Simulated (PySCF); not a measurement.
# Run report: C2H5ClO, NMR shielding calculation

The run: NMR shielding calculation of C2H5ClO. Method and program: GIAO PBE0/pcSseg-2 NMR shielding, non-relativistic, gas phase (PySCF 2.14.0).

The geometry comes from this level: PBE0-D3(BJ)/def2-SVP. Figures and captions count atoms from 1; the log counts them from 0 in places.

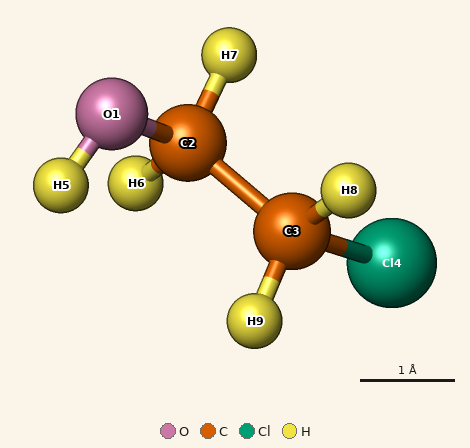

The input geometry (ball-and-stick view, seen at a tilt; atoms are numbered from 1 in the order of the input). Bond lengths as drawn: C–C 1.52 Å, C–Cl 1.78 Å, C–H 1.10 to 1.11 Å, C–O 1.40 Å and H–O 0.96 Å.

Results in brief:

- outcome: converged
- total energy: −614.397252 hartree
- HOMO: −8.25 eV
- LUMO: 0.01 eV
- dipole moment: 1.81 D
- isotropic shielding, O: 290.0 ppm
- isotropic shielding, C: 115.4 to 134.5 ppm
- isotropic shielding, Cl: 887.5 ppm
- isotropic shielding, H: 27.6 to 30.9 ppm
- hardware: 4 threads of Arm Neoverse V1, 24 GiB of memory available, shared host
- wall time: 10 s (CPU time 14 s)
- peak memory: 1.4 GiB

Input file:
```
{"job": {"kind": "nmr", "xc": "PBE0", "basis": "pcSseg-2", "pop": false}, "charge": 0, "multiplicity": 1}
O     -2.273381    -0.695866     0.206175
C     -1.165937     0.157912     0.246820
C      0.106066    -0.571071    -0.151626
Cl     1.519667     0.509698    -0.036193
H     -2.499378    -0.859143    -0.715033
H     -1.288809     1.054317    -0.390754
H     -1.063177     0.515718     1.282756
H      0.277543    -1.433055     0.507450
H      0.049915    -0.931280    -1.190035
```

The first line tells a small driver script what to run in PySCF; the rest is the geometry in Å.

Log:
```
coarse grid: 7984 points
cycle   1  E = -614.3299607546  dE =  3.234e-01  |g| = 5.977e-01  |ddm| = 1.899e+00
cycle   2  E = -614.2545919082  dE =  7.537e-02  |g| = 8.862e-01  |ddm| = 9.417e-01
cycle   3  E = -614.3942428544  dE = -1.397e-01  |g| = 7.115e-02  |ddm| = 6.030e-01
cycle   4  E = -614.3952371393  dE = -9.943e-04  |g| = 2.307e-02  |ddm| = 8.254e-02
cycle   5  E = -614.3953426866  dE = -1.055e-04  |g| = 3.480e-03  |ddm| = 2.467e-02
cycle   6  E = -614.3953444433  dE = -1.757e-06  |g| = 9.851e-04  |ddm| = 3.517e-03
final grid: 72232 points
cycle   7  E = -614.3972383199  dE = -6.574e-05  |g| = 8.594e-03  |ddm| = 2.632e-02
cycle   8  E = -614.3972271361  dE =  1.118e-05  |g| = 1.112e-02  |ddm| = 1.108e-02
cycle   9  E = -614.3972516817  dE = -2.455e-05  |g| = 1.410e-03  |ddm| = 6.902e-03
cycle  10  E = -614.3972519830  dE = -3.013e-07  |g| = 2.994e-04  |ddm| = 1.024e-03
cycle  11  E = -614.3972520003  dE = -1.736e-08  |g| = 8.041e-05  |ddm| = 2.308e-04
cycle  12  E = -614.3972520015  dE = -1.207e-09  |g| = 2.409e-05  |ddm| = 8.494e-05
cycle  13  E = -614.3972520017  dE = -1.332e-10  |g| = 6.100e-06  |ddm| = 2.409e-05
```

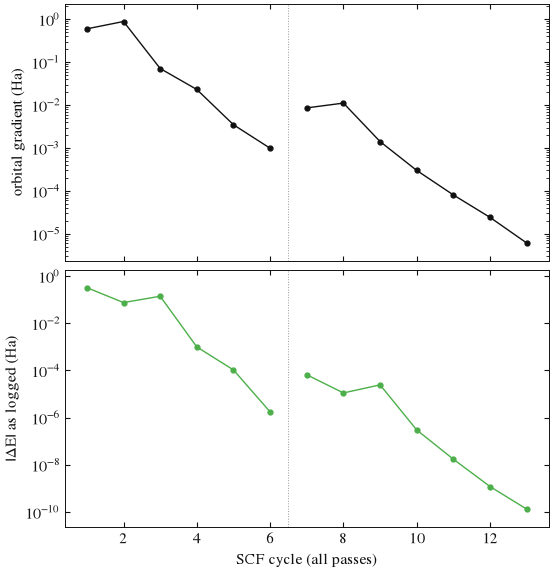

Convergence of the self-consistent field: orbital gradient and size of the energy change against the SCF cycle. The dotted line marks the change from a coarse to the final integration grid. The first 6 cycles use a coarse grid, the final grid takes over at cycle 7, and the field converges after 13 cycles in all.

```
converged SCF energy = -614.3972520017

GIAO shielding tensors (ppm)
atom      isotropic    diamagn.    paramagn.     s11        s22        s33       span
  0 O      289.978     378.118     -88.140    267.855    284.061    318.020     50.165
  1 C      115.423     239.794    -124.372     79.905    103.215    163.149     83.244
  2 C      134.487     240.897    -106.411    107.260    129.305    166.896     59.636
  3 Cl     887.479    1146.939    -259.460    759.155    811.451   1091.831    332.675
  4 H       30.908      30.374       0.534     22.212     27.798     42.715     20.502
  5 H       27.593      29.881      -2.288     22.857     29.226     30.696      7.838
  6 H       27.697      28.689      -0.992     23.233     29.460     30.397      7.164
  7 H       27.809      28.982      -1.173     22.800     27.485     33.141     10.341
  8 H       28.152      29.914      -1.762     22.937     27.987     33.531     10.594
```

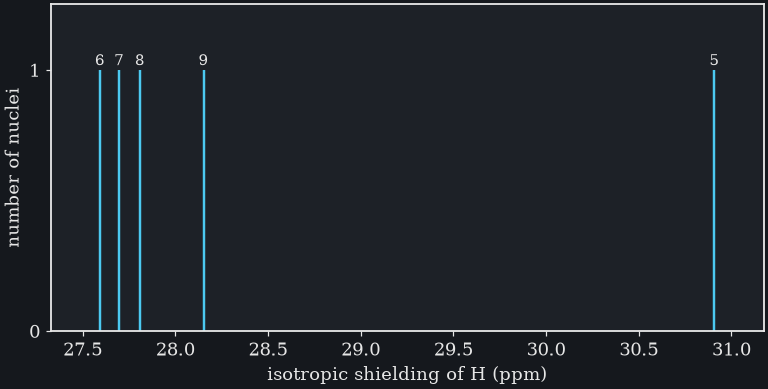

Isotropic shieldings of the hydrogen nuclei in this fixed geometry, labelled by atom number; shielding grows to the right, so chemical shift grows to the left. The least shielded is H6 (27.6 ppm), the most shielded H5 (30.9 ppm).
